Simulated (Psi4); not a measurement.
# C2H7N (dimethylamine): DSD-PBEP86/cc-pVDZ (density fitting for correlation)

What is the energy change on altering one bond length of C2H7N (dimethylamine) at DSD-PBEP86/cc-pVDZ (density fitting for correlation)? 

Program for the calculation: Psi4 1.11.

## (1) The molecule

The species is C2H7N (10 atoms), meant as a singlet with charge 0. SMILES: `CNC`. The coordinates come from a PBE0-D4/def2-TZVP relaxation.

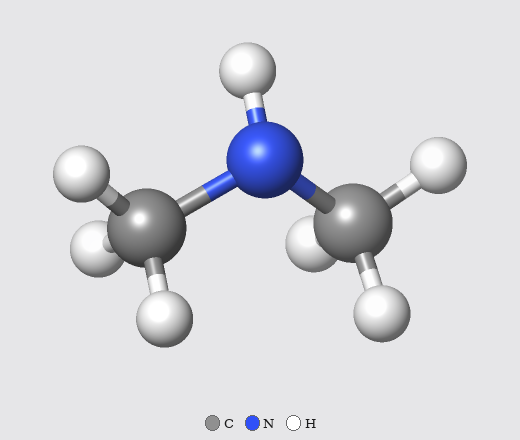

Viewed from a chosen angle; carbon grey, nitrogen blue, hydrogen white.

## (2) The energy at DSD-PBEP86/cc-pVDZ (density fitting for correlation)

Contents of calc.inp:

```
memory 1.6 GB

molecule system {
  0 1
  C     -1.61892837     0.76968545    -1.41502692
  N     -0.86908504    -0.32956824     0.96848464
  C      1.78730297    -0.95223299     1.05541204
  H     -3.61051073     1.30485589    -1.34926445
  H     -1.39972014    -0.63268031    -2.91868200
  H     -0.50720249     2.44738430    -1.96323647
  H     -1.30221027     0.86341587     2.39730656
  H      2.18886977    -2.44681739    -0.31577324
  H      2.28165532    -1.67373043     2.92435118
  H      3.04945105     0.64949887     0.61642866
  units au
  symmetry c1
  no_reorient
  no_com
}

set basis cc-pVDZ
set puream true
set e_convergence 1e-09
set d_convergence 1e-08
set scf_type pk
set dft_radial_points 99
set dft_spherical_points 590
set num_frozen_docc 3

E, wfn = energy("dsd-pbep86", return_wfn=True)
```

Started as:

```console
$ psi4 calc.inp calc.out -n 1
```

calc.out:

```text
[...]
  Running in c1 symmetry.
[...]
  Nuclear repulsion =   84.520059226604715
[...]
  Multiplicity = 1
[...]
  Nalpha       = 13
  Nbeta        = 13
[...]
    Number of basis functions: 77
[...]
   @RKS iter   1:  -134.49633960283302   -4.14589e-01   5.95881e-03 DIIS/ADIIS
[...]
   @RKS iter  10:  -134.61563936027449   -2.11458e-11   5.77895e-09 DIIS
[...]
    Orbital Energies [Eh]
    ---------------------
    Doubly Occupied:
       1A    -15.106551     2A    -10.873767     3A    -10.873752
       4A     -1.100219     5A     -0.863385     6A     -0.775171
       7A     -0.602769     8A     -0.553966     9A     -0.538628
      10A     -0.483448    11A     -0.458699    12A     -0.455438
      13A     -0.313870
[...]
  @RKS Final Energy:  -134.61563936027449
   => Energetics <=
    Nuclear Repulsion Energy =             84.5200592266047153
    One-Electron Energy =                -348.1053615980756035
    Two-Electron Energy =                 134.7953288293296623
    DFT Exchange-Correlation Energy =      -5.8256658181332490
    Empirical Dispersion Energy =           0.0000000000000000
    VV10 Nonlocal Energy =                  0.0000000000000000
    Total Energy =                       -134.6156393602744856
[...]
 Multipole Moments:
 ------------------------------------------------------------------------------------
     Multipole            Electronic (a.u.)      Nuclear  (a.u.)        Total (a.u.)
 ------------------------------------------------------------------------------------
 L = 1.  Multiply by 2.5417464519 to convert [e a0] to [Debye]
 Dipole X            :          4.5203300           -4.3730152            0.1473148
 Dipole Y            :          3.2314540           -2.8903361            0.3411179
 Dipole Z            :         -3.9782211            4.0128334            0.0346123
 Magnitude           :                                                    0.3731770
[...]
```

It took 48 s on 1 thread of AMD EPYC, shared host; peak memory 0.92 GiB.

## (3) The distorted shape, same level

Contents of c2h7n.xyz:

```xyz
10
C2H7N
C     -1.190667    -0.016522    -0.632644
N     -0.793867    -0.598222     0.628656
C      0.611833    -0.927722     0.674656
H     -2.244567     0.266678    -0.597844
H     -1.074667    -0.758622    -1.428344
H     -0.602367     0.871278    -0.922744
H     -1.023067     0.033078     1.384756
H      0.824333    -1.718622    -0.050944
H      0.873433    -1.309522     1.663656
H      1.613700     0.343700     0.326200
```

Contents of calc.py:

```python
import psi4

psi4.set_memory(1600000000)
psi4.set_num_threads(1)
psi4.core.set_output_file('output.dat', False)

with open('c2h7n.xyz') as f:
    atoms = ''.join(f.readlines()[2:])
molecule = psi4.geometry('0 1\n' + atoms + 'symmetry c1\nno_reorient\nno_com')

options = {'basis': 'cc-pVDZ', 'puream': True, 'e_convergence': 1e-09, 'd_convergence': 1e-08, 'scf_type': 'pk', 'dft_radial_points': 99, 'dft_spherical_points': 590, 'num_frozen_docc': 3}
psi4.set_options(options)

e, wfn = psi4.energy("dsd-pbep86", return_wfn=True)
print(f'total energy {e:.8f} hartree = {e * 27.211386:.5f} eV')
for k, v in sorted(psi4.core.scalar_variables().items()):
    print(f'{k:45s} {v:18.10f}')
```

Started as:

```console
$ python calc.py
```

output.dat:

```text
[...]
  Running in c1 symmetry.
[...]
  Nuclear repulsion =   82.958144709414697
[...]
  Multiplicity = 1
[...]
  Nalpha       = 13
  Nbeta        = 13
[...]
    Number of basis functions: 77
[...]
   @RKS iter   1:  -134.41423006936441   -5.59747e-01   5.91893e-03 ADIIS/DIIS
[...]
   @RKS iter  11:  -134.54330339627674   -3.72324e-12   4.37507e-09 DIIS
[...]
    Orbital Energies [Eh]
    ---------------------
    Doubly Occupied:
       1A    -15.132286     2A    -10.925479     3A    -10.881457
       4A     -1.115147     5A     -0.864546     6A     -0.773227
       7A     -0.613638     8A     -0.557357     9A     -0.531452
      10A     -0.476621    11A     -0.470259    12A     -0.422653
      13A     -0.309944
[...]
  @RKS Final Energy:  -134.54330339627674
   => Energetics <=
    Nuclear Repulsion Energy =             82.9581447094146966
    One-Electron Energy =                -344.7172163764525976
    Two-Electron Energy =                 132.9993898512331896
    DFT Exchange-Correlation Energy =      -5.7836215804720030
    Empirical Dispersion Energy =           0.0000000000000000
    VV10 Nonlocal Energy =                  0.0000000000000000
    Total Energy =                       -134.5433033962767411
[...]
 Multipole Moments:
 ------------------------------------------------------------------------------------
     Multipole            Electronic (a.u.)      Nuclear  (a.u.)        Total (a.u.)
 ------------------------------------------------------------------------------------
 L = 1.  Multiply by 2.5417464519 to convert [e a0] to [Debye]
 Dipole X            :         19.8859355          -20.1506694           -0.2647339
 Dipole Y            :         22.9638910          -22.9130238            0.0508673
 Dipole Z            :         -9.4162983            9.5004091            0.0841109
 Magnitude           :                                                    0.2823936
[...]
```

Standard output:

```text
total energy -134.79772170 hartree = -3668.03284 eV
CURRENT ENERGY                                   -134.7977217023
CURRENT REFERENCE ENERGY                         -134.5433033963
DD SOLVATION ENERGY                                 0.0000000000
DFT FUNCTIONAL TOTAL ENERGY                      -134.5433033963
DFT TOTAL ENERGY                                 -134.7977217023
DFT VV10 ENERGY                                     0.0000000000
DFT XC ENERGY                                      -5.7836215805
DOUBLE-HYBRID CORRECTION ENERGY                    -0.2544183060
DSD-PBEP86 DOUBLE-HYBRID CORRECTION ENERGY         -0.2544183060
DSD-PBEP86 TOTAL ENERGY                          -134.7977217023
GRID ELECTRONS ALPHA                               13.0000008173
GRID ELECTRONS BETA                                13.0000008173
GRID ELECTRONS TOTAL                               26.0000016347
NUCLEAR REPULSION ENERGY                           82.9581447094
ONE-ELECTRON ENERGY                              -344.7172163765
PCM POLARIZATION ENERGY                             0.0000000000
PE ENERGY                                           0.0000000000
SCF ITERATION ENERGY                             -134.5433033963
SCF ITERATIONS                                     11.0000000000
SCF TOTAL ENERGY                                 -134.5433033963
TWO-ELECTRON ENERGY                               132.9993898512
XC GRID RADIAL POINTS                              99.0000000000
XC GRID SPHERICAL POINTS                          590.0000000000
XC GRID TOTAL POINTS                           551922.0000000000
```

Wall time 53 s (1 thread of AMD EPYC, shared host); peak memory 0.92 GiB.

## (4) Outcome

Level: DSD-PBEP86/cc-pVDZ (density fitting for correlation), 3 core orbitals frozen.

| quantity | value |
| --- | --- |
| first shape: total energy | -134.86349 Eh |
| first shape: HOMO energy (SCF part's orbitals) | -8.54 eV |
| first shape: LUMO energy (SCF part's orbitals) | 3.81 eV |
| first shape: HOMO–LUMO gap (SCF part's orbitals) | 12.35 eV |
| distorted shape: total energy | -134.79772 Eh |
| distorted shape: HOMO energy (SCF part's orbitals) | -8.43 eV |
| distorted shape: LUMO energy (SCF part's orbitals) | 2.67 eV |
| distorted shape: HOMO–LUMO gap (SCF part's orbitals) | 11.10 eV |
| energy change with the C3–H10 bond stretched from 1.104 to 1.656 Å | 1.790 eV |

In words: With the C3–H10 bond stretched from 1.104 to 1.656 Å the energy rises by 1.79 eV (41 kcal/mol). The first shape isn't relaxed at this level, so the change isn't measured from a minimum.
